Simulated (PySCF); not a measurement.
C$_{3}$H$_{6}$OSi

```xyz
11

O     2.3097    0.3898    0.8158
C     1.1940    0.2376    0.3946
C     0.1459   -0.7771    0.8196
C    -0.9801   -0.3885   -0.1605
Si    0.0449    1.0326   -0.9503
H     0.5093   -1.7972    0.6953
H    -0.1216   -0.6495    1.8687
H    -1.8945   -0.0924    0.3495
H    -1.2439   -1.2035   -0.8313
H    -0.4063    2.3952   -0.6852
H     0.4481    0.8558   -2.3420
```

Geometry: GFN2-xTB.

Level of theory: PySCF, PBE0/pcSseg-1, SCF density, gas phase, non-relativistic.

What will maps of the electron density and electron localisation function show?

Answer. C–O (1.20 Å): ρ at the midpoint is about 3.3 e/Å³; the ELF peaks at about 0.85 between the atoms; a multiple bond.
C–C (1.52 Å): ρ at the midpoint is about 1.7 e/Å³; the ELF peaks at about 0.95 between the atoms: a covalent bond.
C–Si (1.92 Å): the density is about 0.88 e/Å³ at the midpoint; the ELF peaks at about 0.95 between the atoms, as expected for a shared electron pair.

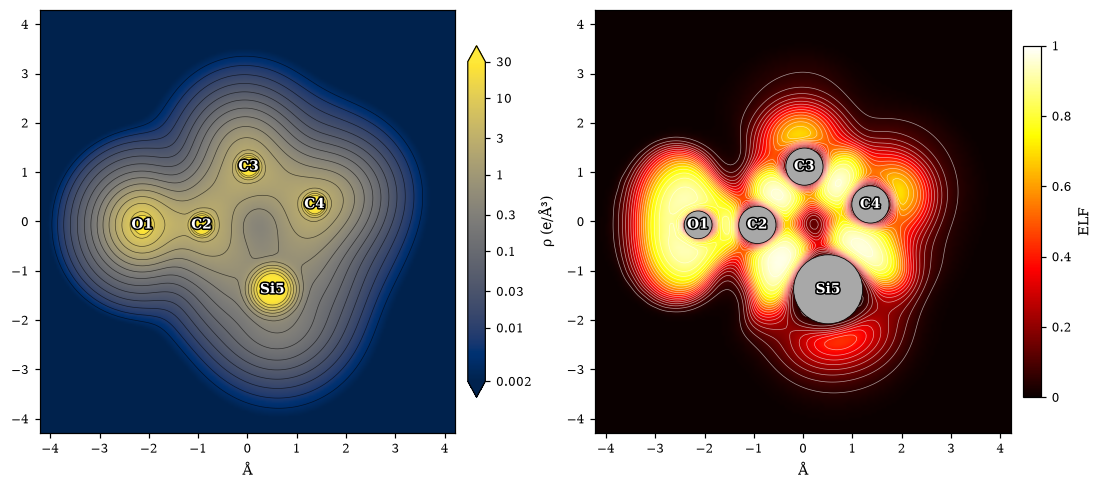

Computed electron density and electron localisation function on the plane of atoms O1, C2 and Si5, in this order. Grey discs cover the atomic cores in the ELF map. 

The PBE0/pcSseg-1 NMR shielding run behind this (11 atoms in its input) took 24 s on one thread of Arm Neoverse N1, with a peak memory of 0.58 GiB. The host was shared, so the time is rough.
